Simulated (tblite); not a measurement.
# C5H16N2OSi: the cost of one run

Programs: tblite 0.8.0 and PySCF 2.14.0, with density-fitted response routines of our own. Each step states its level of theory. These are calculated values for one molecule in the gas phase, unless marked as measured. Atoms count from 0, in the outputs and in this text.

## (1) Starting geometry

25 atoms, charge 0, multiplicity 1; geometry from: force field or distance geometry start.

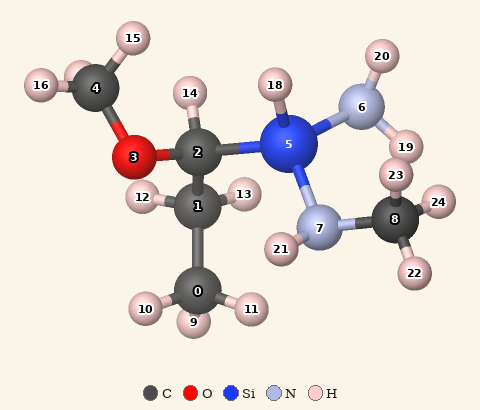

The starting geometry (carbon dark grey, oxygen red, silicon blue, nitrogen light blue, hydrogen pink), atoms numbered.

## (2) Geometry optimisation with GFN2-xTB

Job settings and geometry (Å):

```
{"job": {"kind": "relax", "xc": "GFN2-xTB", "basis": "xTB"}, "charge": 0, "multiplicity": 1}
C     -1.624500    -1.845600     0.539800
C     -1.595500    -0.879300    -0.630400
C     -0.928300     0.421800    -0.361100
O     -1.536400     1.196900     0.645900
C     -2.041500     2.320800    -0.015500
Si     0.904400     0.393000    -0.215300
N      1.623600    -0.114000    -1.773900
N      1.554400    -0.547700     1.130600
C      3.003300    -0.647900     1.103700
H     -2.211300    -2.728200     0.163600
H     -2.221000    -1.475300     1.405700
H     -0.633500    -2.230200     0.816300
H     -2.672700    -0.657200    -0.867400
H     -1.176400    -1.382900    -1.532300
H     -1.123100     1.059800    -1.287500
H     -1.212500     2.891400    -0.521600
H     -2.611600     2.997300     0.648200
H     -2.728200     2.034100    -0.855100
H      1.314600     1.809300    -0.001200
H      2.184900    -0.985700    -1.614200
H      2.232600     0.625800    -2.139400
H      1.232400    -0.243400     2.076900
H      3.389500    -1.280100     1.933200
H      3.482900     0.345400     1.204500
H      3.383100    -1.053900     0.155500
```

The run is started by

```sh
$ OMP_NUM_THREADS=1 python probes_run.py task.json out
```

One launch serves the whole session: the jobs run in the order shown.

Q: Estimate the wall time and peak memory of this first job on 1 thread of Arm Neoverse N1, shared host.

About 3.3 s, with a peak of 0.18 GiB.
